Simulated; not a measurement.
The Db²⁺ ion in the configuration [Rn] 5f14 6d2 7s1 (high spin). It is put inside a hard spherical wall of varying radius. Computed with the in-house radial solver: scalar-relativistic Kohn-Sham, PBE, spin-polarised, spherical densities, finite nucleus. Wanted, and plotted below: the outer orbital energies (spin up), on a scale that is linear within ±10 eV and logarithmic beyond.

The levels rise as the wall closes in: 6d↑ goes from −19.5 eV at 20 bohr to 206.8 eV at 1.5 bohr and passes zero between 3 and 2 bohr. On compression 6d↑ drops below 7s↑ between 4 and 3 bohr and 5f↑ drops below 6p↑ between 2 and 1.5 bohr; in each crossing pair the level of higher l rises less. The fastest to rise is 7p↑ (by 529.7 eV), the slowest 5f↑ (by 121.6 eV): the wall presses hardest on the most extended orbitals.

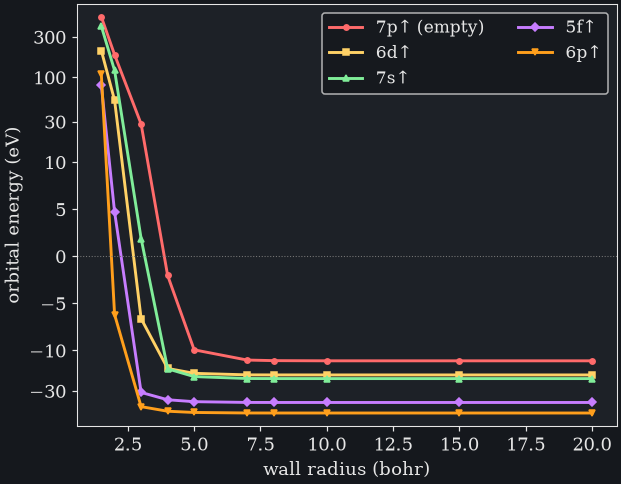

Run times: 10 timed runs behind this needed 0.31 to 0.38 s of wall time each (median 0.36 s), on one thread (processor not recorded).
